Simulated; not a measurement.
Cl$_{2}$Ge$_{2}$H$_{4}$···H$_{2}$O

Input file:

```
crystal:
  periodic: [false, false, false]
  atoms:
    - { symbol: Ge, position_ang: [0.188678, 0.096117, -0.126048] }
    - { symbol: H, position_ang: [-0.033257, -0.084225, 1.385855] }
    - { symbol: Ge, position_ang: [2.525055, 0.007061, -0.874684] }
    - { symbol: H, position_ang: [3.059298, -1.415522, -0.677685] }
    - { symbol: H, position_ang: [2.586665, 0.399085, -2.35175] }
    - { symbol: H, position_ang: [3.354359, 0.986787, -0.036994] }
    - { symbol: Cl, position_ang: [-0.629002, 1.982056, -0.783322] }
    - { symbol: Cl, position_ang: [-0.863309, -1.528778, -1.12922] }
    - { symbol: O, position_ang: [-2.46467, 0.022059, 1.231105] }
    - { symbol: H, position_ang: [-2.940087, -0.67247, 0.799339] }
    - { symbol: H, position_ang: [-1.82613, -0.421871, 1.806303] }
basis:
  gaussian: { orbitals: def2-SVP }
hamiltonian:
  xc: hf
relax:
  f_tol: 0.03
  max_steps: 50
output:
  orbitals: {}
```

Command:

```sh
dft run input.yaml --threads 4 --pin off --max-ram 5120MiB --backend cpu --events-out ev --progress --plain --runs-dir out
```

The fields are those of the run's last geometry, not of the input's.

These are results of RHF/def2-SVP, not measurements.

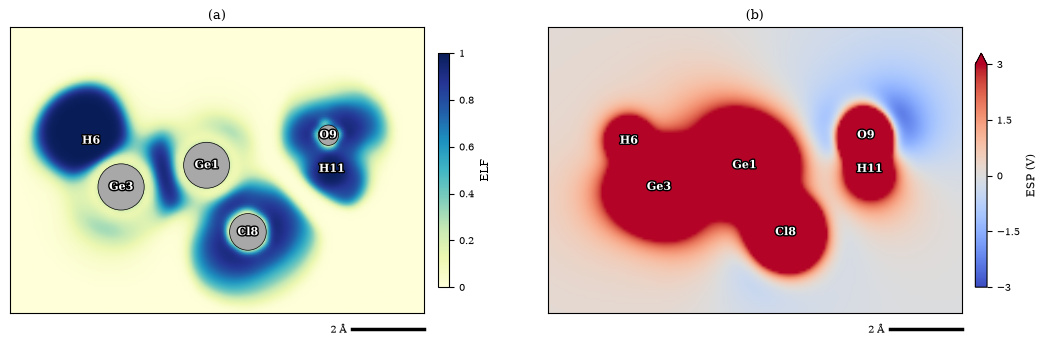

Figure 1. (a) ELF; (b) molecular electrostatic potential on the plane of atoms Ge1, Ge3 and H6. Grey discs cover the atomic cores in the ELF map.

Question: Interpret the plot.

Answer: The section cuts through Ge, H, Cl and O sites.
Ge1···O9 (3.48 Å): the ELF dips to about 0 between them (a weak contact between the two molecules).
Ge–Cl (2.18 Å): the ELF peaks at about 0.85 in the valence shell of Cl, 0.9 Å from its nucleus, and is about 0.70 at the midpoint.
Ge–Ge (2.45 Å): the ELF peaks at about 0.90 between the atoms; a covalent bond.
O–H (0.95 Å): the ELF climbs to about 1 towards the hydrogen, as it does in any bond to H; an ordinary covalent bond to hydrogen.
Ge–H (1.53 Å): the ELF climbs to about 1 towards the hydrogen.
The ELF also peaks beside Cl8 and O9, away from the bonds: lone-pair regions.
Outside the dense part of the complex the potential is most negative (−2.3 V) near O9.

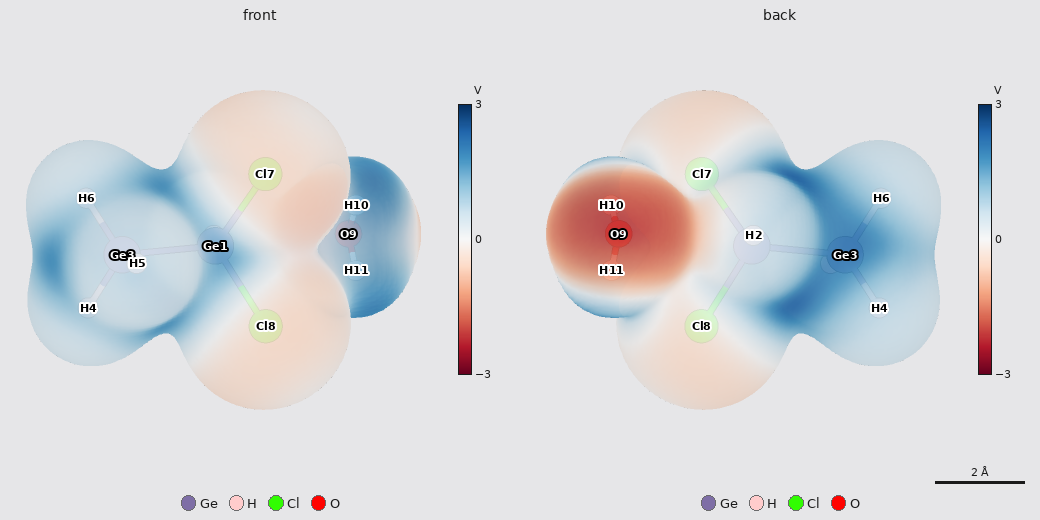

Figure 2. The molecular electrostatic potential painted on the density surface at 0.002 e/bohr³, seen from the front and from behind; red is negative and blue positive.

Question: Which sites attract a positive test charge, and which a negative one?

Answer: A positive charge is drawn to the negative regions and a negative charge to the positive ones. The most negative region (about −2.0 V) lies over O9, the most positive (about +2.2 V) over Ge1. O9 is a likely acceptor of a hydrogen bond.

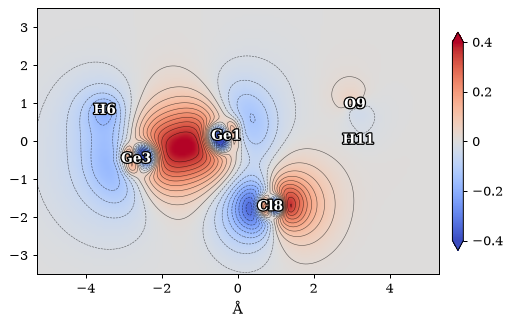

Figure 3. The HOMO on the plane of atoms Ge3, Ge1 and Cl8 (values in Å⁻³ᐟ²; the overall sign is arbitrary).

Question: Where does this orbital lie, and at what energy?

Answer: Its weight (Hirshfeld) is mainly on Ge3 (about 30 %), Ge1 (about 25 %), Cl7 (about 15 %), Cl8 (about 15 %) and H2 (about 5 %). Its energy is −10.94 eV.

Timing: the run behind this (11 atoms in its input) took 77 s (wall time) on 4 threads of Arm Neoverse V1, with a peak memory of 0.47 GiB. The host was shared with other jobs. The program was a development build.
